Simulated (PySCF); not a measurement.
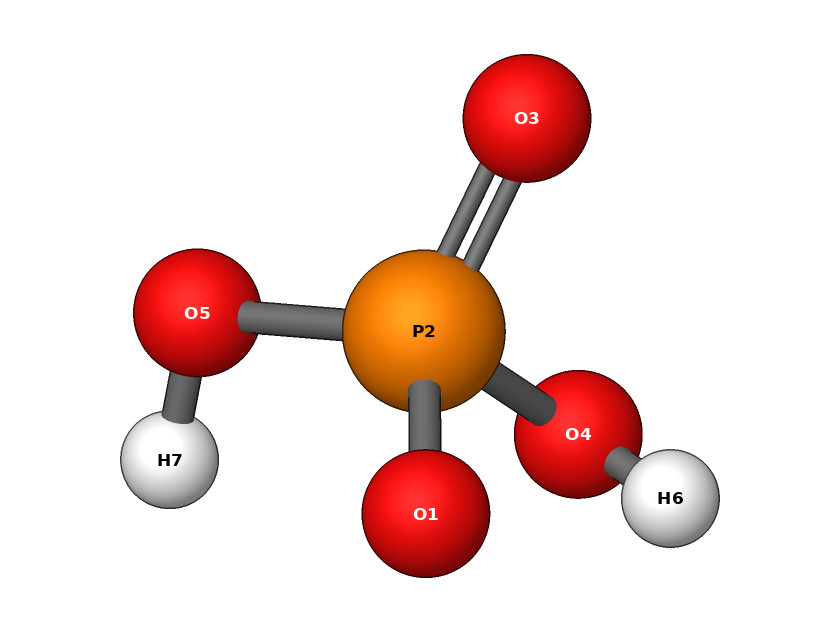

The questions are on isotropic NMR shieldings of the H atoms. The species has charge −1 and is a spin singlet. Geometry: a frame of a GFN2-xTB molecular-dynamics simulation, not a minimum. Method: GIAO PBE0/pcSseg-1 NMR shielding, non-relativistic, gas phase (PySCF 2.14.0).

List the isotropic NMR shieldings of the H atoms.

| atom | σ (ppm) |
| --- | --- |
| H6 | 33.14 |
| H7 | 29.70 |

Time and hardware: the PBE0/pcSseg-1 NMR shielding run behind this (7 atoms in its input) needed 4 s of wall time on one thread of Arm Neoverse V2, with a peak memory of 0.47 GiB. The host was shared with other jobs, which can slow a run.
